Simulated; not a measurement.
Atomic calculation for Mg²⁺

- system: the magnesium ion Mg²⁺ in the configuration [He] 2s1.5 2p6 3p0.5 (2s: 1 up, 0.5 down, 3p: 0.5 up, 0 down).
- method: scalar-relativistic Kohn-Sham, SCAN, spin-polarised, spherical densities, finite nucleus (the in-house radial solver)

Results in brief:

| quantity | value |
| --- | --- |
| outcome | converged |
| total energy | −197.867423 hartree |
| kinetic energy | 198.137457 hartree |
| electron–nucleus energy | −464.942539 hartree |
| Hartree energy | 84.577760 hartree |
| exchange–correlation energy | −15.640101 hartree |
| radius at density 0.001 e/bohr³ | 3.38 bohr |
| SCF iterations | 21 |
| hardware | 1 CPU thread, shared host |

Input:
```
Z 12
configuration [He] 2s1.5 2p6 3p0.5 3s0 3d0
relativity scalar-relativistic
functional scan,scan
spin polarised
nucleus finite rms 3.057 fm
c 137.035999084
```

Energies in input and log are in hartree, lengths in bohr (the nuclear radius in fm).

The program's output:
```
1s      1   1.0000         -47.82509691
2s      1   1.0000          -4.13262092
2p      1   3.0000          -2.84948008
3p      1   0.5000          -0.57337574
3s      1   0.0000          -0.77575599
3d      1   0.0000          -0.33351175
1s      2   1.0000         -47.79483521
2s      2   0.5000          -4.07333245
2p      2   3.0000          -2.79021033
3p      2   0.0000          -0.48856196
3s      2   0.0000          -0.68349559
3d      2   0.0000          -0.27926211
Etot -197.86742314277032
Ekin 198.13745652897197
Encl -464.9425386718987
Eh 84.57776002778076
Exc -15.640101027624361
err 1.0244446904648117e-06
it 21
```

Orbitals:

```csv
orbital,occupation,energy (eV),⟨r⟩ (bohr),outer maximum (bohr)
1s up,1,−1301.4,0.1306,0.0851
1s down,1,−1300.6,0.1306,0.0851
2s up,1,−112.454,0.6808,0.541
2s down,0.5,−110.841,0.6838,0.543
2p up,3,−77.538,0.6617,0.474
2p down,3,−75.925,0.6641,0.474
3p up,0.5,−15.602,2.851,2.47
```

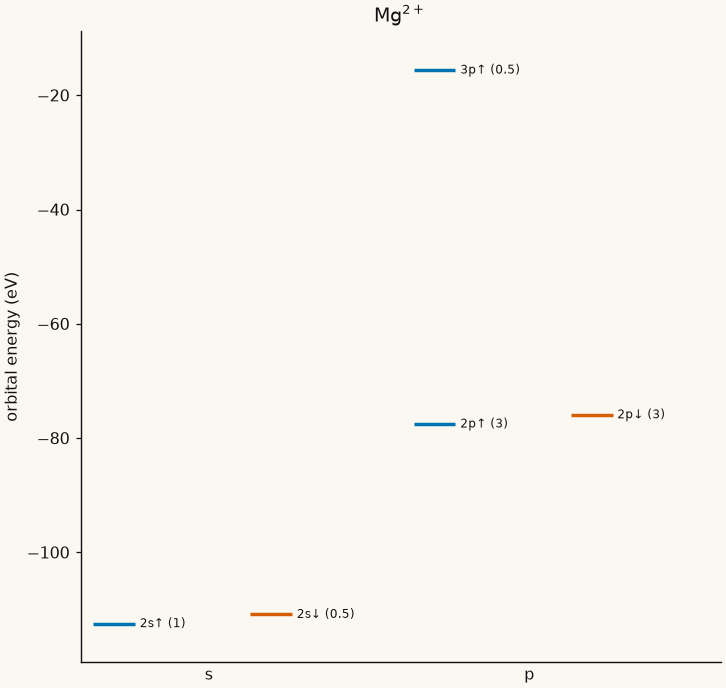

Figure 1. The outer levels are drawn (occupations in brackets, up spins at the left of each column and down spins at the right). The highest occupied level is 3p up at −15.6 eV. From the top down the occupied levels run 3p up (−15.6 eV), 2p down (−75.9 eV), 2p up (−77.5 eV), 2s down (−110.8 eV), 2s up (−112.5 eV). The largest exchange splitting (down less up) among the shells drawn in both spins is that of 2s, 1.61 eV. The open 2s shell lies under a filled one.

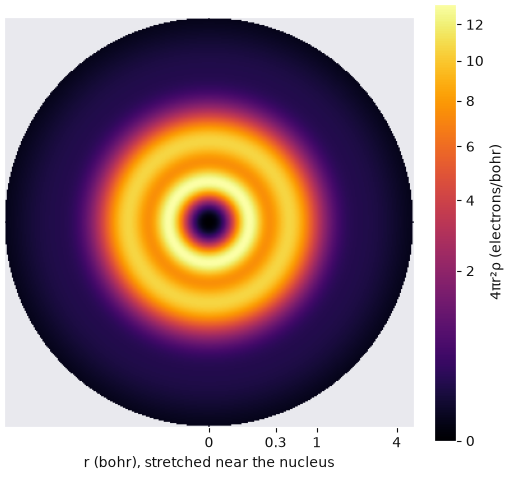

Figure 2. The radial density 4πr²ρ as a disc about the nucleus, with the radius drawn as r to the power 0.4. There are 2 maxima, at r = 0.0879 and 0.487 bohr, parted by a minimum at 0.241 bohr, inside which lie 2.2 electrons. The configuration has 3 principal shells, so not every shell has a maximum of its own.

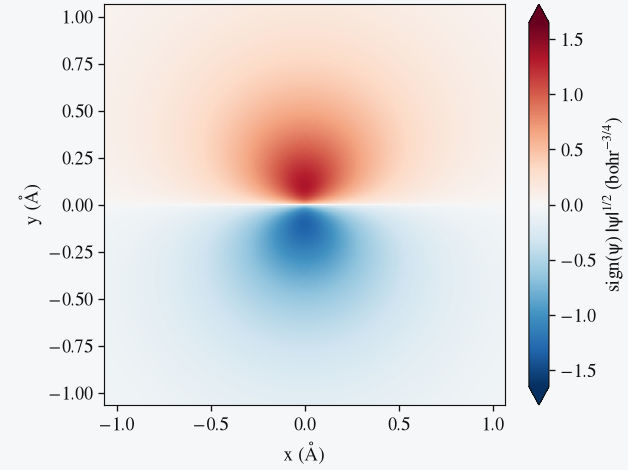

Figure 3. The 2p(y) orbital of down spin. In the xy plane through the nucleus, the colour gives the signed square root of ψ. (1 bohr = 0.529 Å.) The radial function comes from the spherical calculation and is multiplied by a real spherical harmonic; the overall sign is chosen so that the largest lobe of P(r) is positive; at the scalar-relativistic level it is the large component. It has the nodal plane xz and no radial node. The maximum of P² lies at 0.474 bohr, ⟨r⟩ = 0.664 bohr, 90 % of the charge lies within 1.12 bohr, and the eigenvalue is −75.9 eV, with 3 electrons in the shell for this spin.

Timing: the run behind this took 0.17 s of wall time on one thread (processor not recorded).
